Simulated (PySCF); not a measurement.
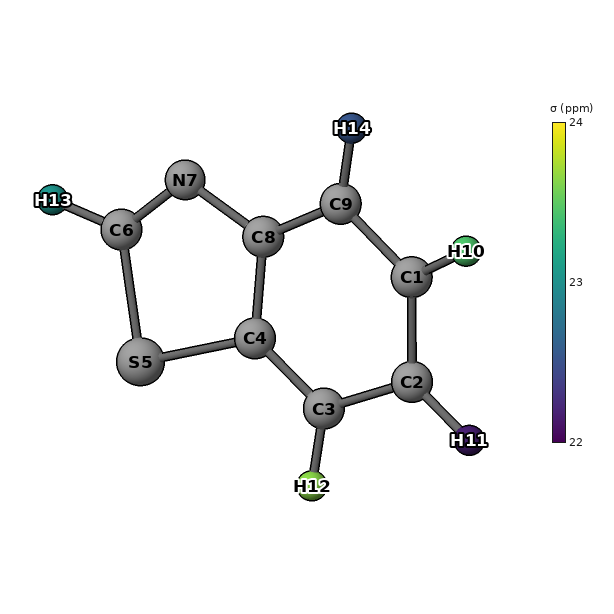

Atoms are coloured by their isotropic NMR shieldings (H only, the others grey). Geometry: a frame of a GFN2-xTB molecular-dynamics simulation, not a minimum. Method: GIAO PBE0/pcSseg-1 NMR shielding, non-relativistic, gas phase (PySCF 2.14.0).

Question: Which H atom is the most shielded (lowest chemical shift)?

Answer: H12 (23.65 ppm).

Question: Which H atom is the least shielded (highest chemical shift)?

Answer: H11 (22.18 ppm).

Question: How wide is the range of H shifts?

Answer: 1.47 ppm.

Give the isotropic NMR shieldings of the H atoms atom by atom.

```csv
atom,σ (ppm)
H10,23.44
H11,22.18
H12,23.65
H13,23.04
H14,22.54
```

The PBE0/pcSseg-1 NMR shielding run behind this (14 atoms in its input) needed 61 s of wall time on one thread (processor not recorded).
